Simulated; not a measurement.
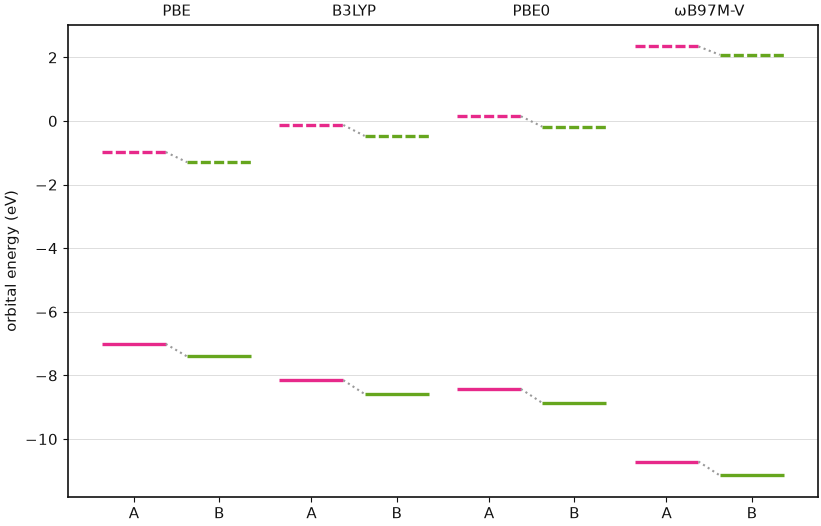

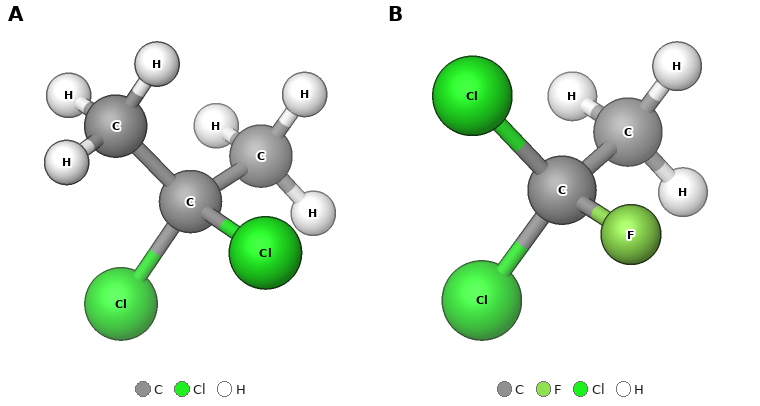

One change: A, C₃H₆Cl₂ (SMILES CC(C)(Cl)Cl), becomes B, C₂H₃Cl₂F (SMILES CC(F)(Cl)Cl). CH₃ on C is replaced by F. HOMO (solid) and LUMO (dashed) computed in def2-TZVPP at PBE0-D4/def2-TZVP geometries, both minima by their frequencies, gas phase. Empty levels above zero depend strongly on the basis.

Question: What does the change do to HOMO and LUMO?

Answer: PBE: the HOMO falls by 0.39 eV, the LUMO falls by 0.32 eV, and the separation goes from 6.03 to 6.11 eV. B3LYP: the HOMO falls by 0.44 eV, the LUMO falls by 0.34 eV, and the separation goes from 8.02 to 8.12 eV. PBE0: the HOMO falls by 0.44 eV, the LUMO falls by 0.33 eV, and the separation goes from 8.57 to 8.68 eV. ωB97M-V: the HOMO falls by 0.44 eV, the LUMO falls by 0.26 eV, and the separation goes from 13.05 to 13.22 eV.

Question: Do the functionals agree on the effect?

Answer: They agree on the direction for both levels; the HOMO shift lies between −0.44 and −0.39 eV and the LUMO shift between −0.34 and −0.26 eV, while the separations themselves differ by up to 7.1 eV between functionals.
